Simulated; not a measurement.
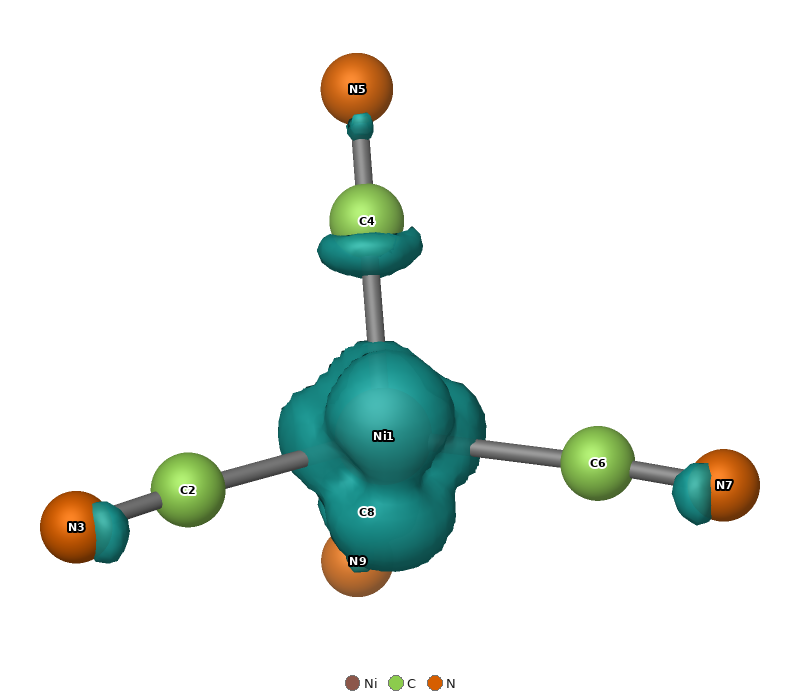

C4N4Ni (charge −2, triplet). Isosurface of the spin density (α minus β) at +0.06 e/Å³ (teal), seen at a tilt.

Geometry: PBE-D4/def2-SVPD; the highest occupied orbital lies above zero, a sign that basis and functional describe the outermost electron poorly.

All numbers below come from an electronic-structure code, UKS PBE0-D4/def2-TZVPD.

```yaml
atoms:
  - { symbol: Ni, position_ang: [-0.0047, 0.0016, -0.2734] }
  - { symbol: C, position_ang: [1.8245, 0.0055, -0.9999] }
  - { symbol: N, position_ang: [2.8841, 0.0085, -1.5290] }
  - { symbol: C, position_ang: [0.0166, 1.5151, 0.9447] }
  - { symbol: N, position_ang: [0.0293, 2.4562, 1.6623] }
  - { symbol: C, position_ang: [-1.8578, 0.0057, -0.9366] }
  - { symbol: N, position_ang: [-2.9349, 0.0086, -1.4289] }
  - { symbol: C, position_ang: [0.0155, -1.5259, 0.9271] }
  - { symbol: N, position_ang: [0.0273, -2.4753, 1.6338] }
```

> Where is the unpaired spin?

The unpaired spin (2 electrons) lies mostly on Ni1 (about 1.7), C4 (about 0.1) and C8 (about 0.1), in electrons by Hirshfeld's partition.

Time and hardware: the PBE0-D4/def2-TZVPD single point behind this (9 atoms in its input) needed 35 s of wall time on 4 threads of Arm Neoverse V2. Launch command: `dft run in.yaml --threads 4 --pin off --events-out ev --progress --plain --max-ram 8704MiB`. The host was shared with other jobs. The program was a development build.
